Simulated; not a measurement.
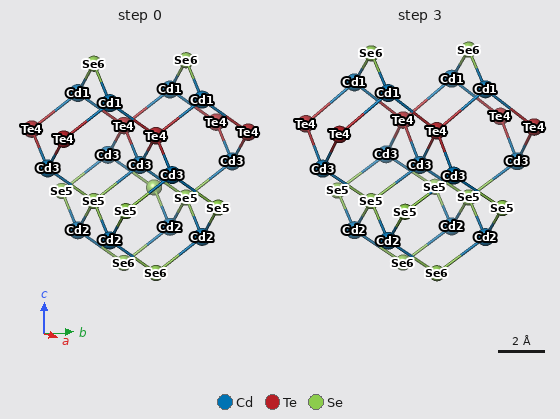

The structure of crystalline Cd₃TeSe₂ (a generated structure, set up in I-4m2) (coarse preliminary run) before (left) and after (right) a relaxation, at one scale.

The picture is a ball-and-stick view of the atoms within 5.8 Å of the atom that moves most (axes of the conventional cell (2 times the calculation's cell)), seen slightly off an axis. Lengths and directions refer to the drawn axes.

Level of theory: DFT PBE, scalar-relativistic, plane waves, PAW. (plane-wave cutoff 420 eV; k-point mesh 6 × 6 × 6; occupations gaussian; smearing width 0.1 eV; no spin polarisation; cell and atoms relaxed; force threshold 0.04 eV/Å; at most 70 steps)

Describe what moved and what it gained.

The largest moves relative to the cell, 0.15 Å, are those of Cd1 and Cd3. Cd3 goes along −c. Largest moves by element: Cd 0.15 Å, Se 0.08 Å. Te stays in place. Cell: a = b 4.252 → 4.482 Å (+5.4 %), c 18.040 → 18.956 Å (+5.1 %). Volume +16.7 %. Among the contacts that change: Cd1–Te4 2.604 → 2.832 Å, Cd1–Se6 2.604 → 2.699 Å. Bond angles that change, for instance: Te4–Cd3–Te4 109.5° → 104.6°, Cd1–Te4–Cd1 109.5° → 104.6°, Cd2–Se5–Cd2 109.5° → 112.3°. The space group stays I-4m2 (No. 119). The energy falls by 150 meV per atom in 2 accepted moves (3 points after the start). Largest force component: 1.2 eV/Å at the start, 0.02 eV/Å at the end. The pressure goes from 9.92 to 0.11 GPa. The SCF was repeated once at an unchanged geometry on a basis and grid sized afresh for the cell, which shifted the energy by 0.7 meV per atom at most. Cost: 63 s on 1 thread of Intel(R) Xeon(R) 6975P-C (Granite Rapids) (shared host), peak memory 0.64 GiB.
